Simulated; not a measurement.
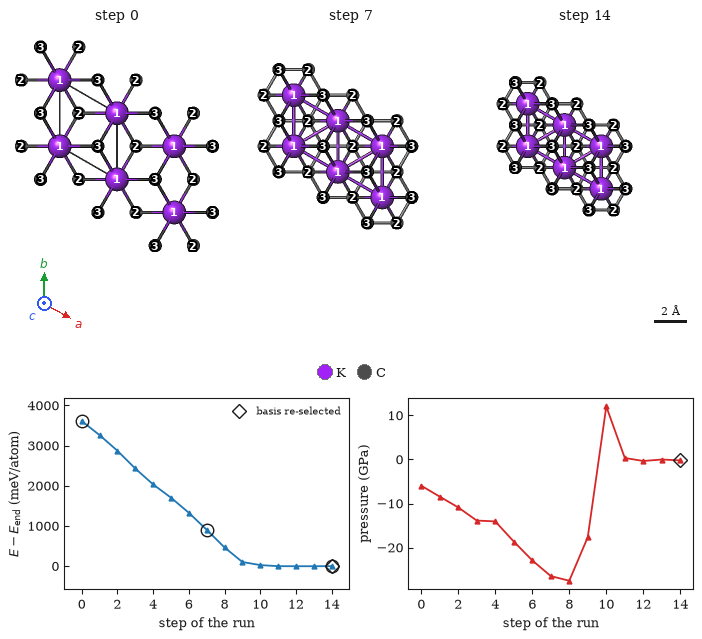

Frames of a relaxation of crystalline KC2 (a generated structure, set up in P-3m1) (coarse preliminary run), marked on the history of the run. A ball-and-stick model of the cell of the calculation, repeated 2 × 1 × 1 with one cell outlined, seen along the c axis.

Theory: DFT PBE+D3(BJ), scalar-relativistic, plane waves, PAW. Set-up: plane-wave cutoff 420 eV; k-point mesh 6 × 6 × 4; occupations gaussian; smearing width 0.1 eV; no spin polarisation; cell and atoms relaxed; force threshold 0.04 eV/Å; at most 70 steps.

Q: Describe the path.

A: The largest moves relative to the cell, 0.95 Å, are those of C2 and C3. C3 goes along +c. K stays in place. Cell: a = b 4.160 → 2.672 Å (−35.8 %), c 5.663 → 4.791 Å (−15.4 %). Volume −65.1 %. Some distances before and after: K1–C2 4.622 → 2.849 Å, C2–C3 3.281 → 1.542 Å, K1–K1 4.160 → 2.672 Å, K1–C2 (another image) 2.950 → 2.849 Å. New bonds form: C2–C3 (3.28 → 1.54 Å), K1–C2 (4.62 → 2.85 Å), K1–C3 (4.62 → 2.85 Å). Bond angles that change, for instance: C2–K1–C3 90.3° → 124.1°, K1–C3–K1 89.7° → 55.9°, C2–K1–C2 89.7° → 55.9°. The space group (tolerance 0.01 Å) goes from P-3m1 (No. 164) to P6/mmm (No. 191). Over 13 accepted moves (14 points after the start) the energy falls by 3614 meV per atom. Largest force component: 1.9 eV/Å at the start, under 0.0001 eV/Å at the end. Pressure: −5.95 GPa at the start and −0.21 GPa at the end. The SCF was repeated once at an unchanged geometry on a basis and grid sized afresh for the cell, which shifted the energy by 2.4 meV per atom at most. Cost: 24 s on 1 thread of Intel(R) Xeon(R) Platinum 8488C (Sapphire Rapids), with other jobs on the host, peak memory 0.4 GiB. From step 0 to 7: C atoms move most (0.84 Å), volume −47.8 %, energy −2708 meV per atom. From step 7 to 14: C atoms move most (0.14 Å), volume −33.2 %, energy −906 meV per atom.
